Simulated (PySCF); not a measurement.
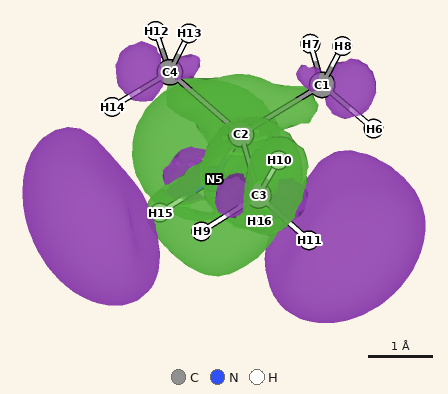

Figure. C4H11N, SMILES `CC(C)(C)N`. Unrelaxed difference density of S₂ less the ground state (TDA singlet states), ±0.01 e/Å³; purple: gain, green: loss.

Level of theory: LC-wPBE/6-31+G* (PySCF), at a geometry from GFN2-xTB. No frequency check shows the geometry to be a minimum.

Question: How does the charge move on excitation?

Answer: 0.88 e is displaced in all, largely into diffuse regions outside the molecule. The state: 7.96 eV (156 nm), f = 0.002, diffuse (Rydberg-like) orbital; the leading pair carries 99 %; hole on N5 (65 %), C2 and C3 (8 % each) and H15 and H16 (5 % each), electron on N5 (13 %), H15 and H16 (13 % each) and C1 and C4 (10 % each) (atom shares of so diffuse an orbital are rough); their centroids lie 0.6 Å apart.

Cost: the PySCF run behind this (16 atoms in its input) needed 3.8 min (wall time) on one thread of Intel Xeon Platinum 8259CL (Skylake/Cascade Lake). The host was shared with other jobs, which can slow a run.
